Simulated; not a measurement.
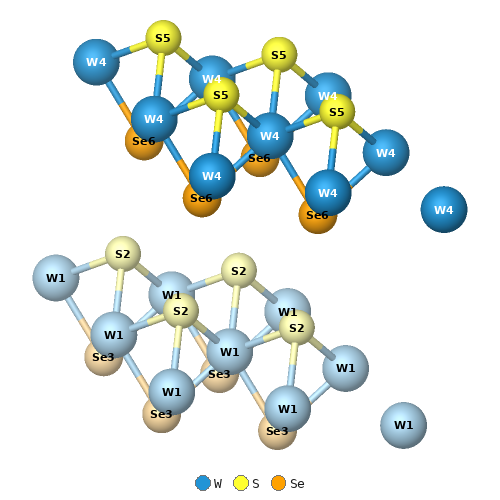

The system is a bilayer of two WSeS sheets of the 1H type (6 atoms in the cell); the picture shows the structure at the first grid point; the lower layer is drawn fainter. 
- The upper layer of a bilayer is slid over the lower one; relaxed at each slide: the heights of all atoms; the origin of the map has Se6 above S2.
- Places are given modulo a cell vector. The map is drawn in real space over the plane of the slide.
- Grid: 6 × 6 points; 10 points were computed and 26 follow by symmetry.
- Energies: J/m², counted from the lowest grid point.
- These are results of DFT PBE+D3(BJ), scalar-relativistic, plane waves, PAW, not measurements. Settings: cutoff 420 eV, k-mesh 9×9×1, gaussian smearing 0.05 eV, no spin polarisation.

Its coordinates:

```xyz
6
Lattice="3.2215 0.0000 0.0000 -1.6108 2.7899 0.0000 0.0000 0.0000 24.0220" Properties=species:S:1:pos:R:3 pbc="T T T"
W     0.0000    0.0000    6.2180
S     0.0000    1.8599    7.7579
Se    0.0000    1.8599    4.5000
W     0.0000    0.0000   13.0491
S     0.0000    1.8599   14.5915
Se    0.0000    1.8599   11.3319
```

Range: slide of the upper layer along the first cell vector from 0.000 to 0.833; slide of the upper layer along the second cell vector from 0.000 to 0.833.

Predict the map.

Answer. The lowest grid point is at (2/6, 4/6) of the cell vectors. There is a further well near (4/6, 2/6) of the cell vectors (0.017 J/m² above the lowest at that grid point). The highest grid point, (0/6, 0/6) of the cell vectors, lies 0.182 J/m² above the lowest. On the interpolated surface the easiest way out of the lowest well to the well at (4/6, 2/6) of the cell vectors passes a barrier of about 0.047 J/m². Facing atoms of the upper layer at the lowest point: Se above a hollow, the W behind them above S; at the highest: Se above S, the W behind them above W. The relaxed distance between the facing planes is 2.95 Å at the lowest and 3.57 Å at the highest point.

```csv
"second ↓, first →",0/6,1/6,2/6,3/6,4/6,5/6
5/6,0.162,0.120,0.043,0.043,0.120,0.162
4/6,0.101,0.043,0.000,0.043,0.101,0.122
3/6,0.047,0.043,0.043,0.047,0.052,0.052
2/6,0.101,0.120,0.101,0.052,0.017,0.052
1/6,0.162,0.162,0.122,0.052,0.052,0.122
0/6,0.182,0.162,0.101,0.047,0.101,0.162
```

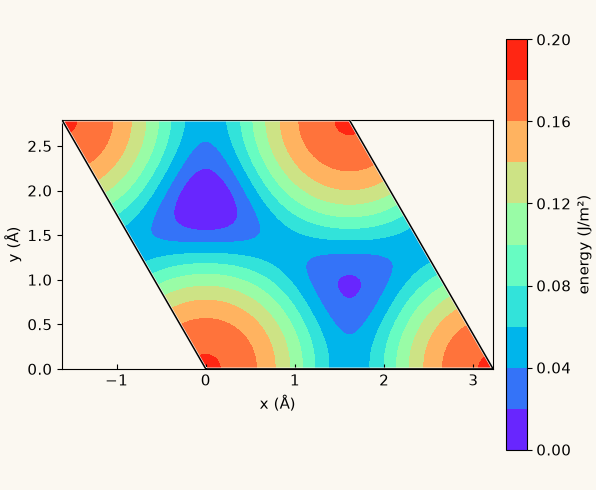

The picture shows filled contours, the outline of one cell of the plane. Between grid points the surface is interpolated.

The whole map (10 points run) took 24 min on 1 thread of Intel(R) Xeon(R) Platinum 8175M CPU @ 2.50GHz (Skylake/Cascade Lake), on a shared host.
